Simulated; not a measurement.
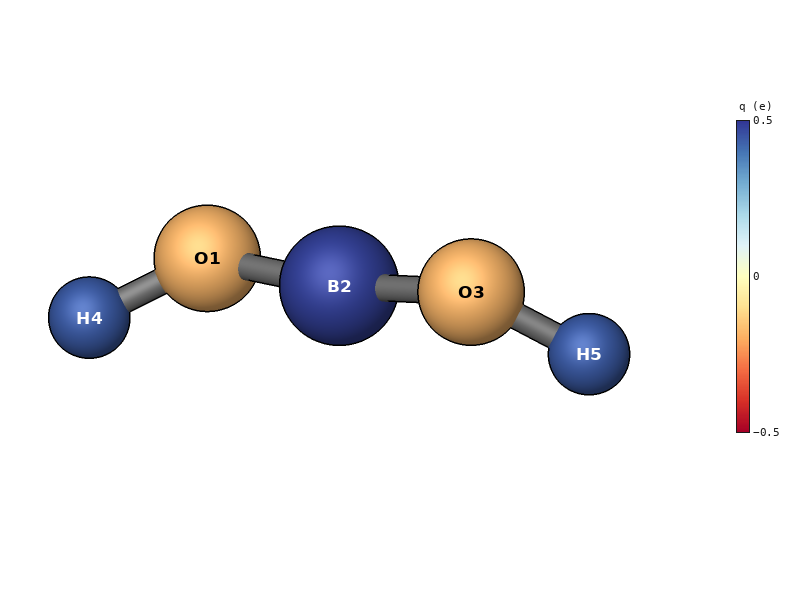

Atoms are coloured by their Mulliken charges. State: charge +1, singlet. Computed geometry: PBE0-D4/def2-TZVP optimisation. No frequency run is at hand to confirm it as a minimum. Properties computed with RKS PBE0-D4/def2-TZVP.

List the Mulliken charges.

```tsv
atom	value (e)
O1	−0.18
B2	0.48
O3	−0.18
H4	0.44
H5	0.44
```

Mulliken values depend strongly on the basis set and can even reverse the polarity of a bond.

Timing: the PBE0-D4/def2-TZVP relaxation behind this (5 atoms in its input) took 12 s on 2 threads of Arm Neoverse V2. The host was shared, so the time is rough. The program was a development build.
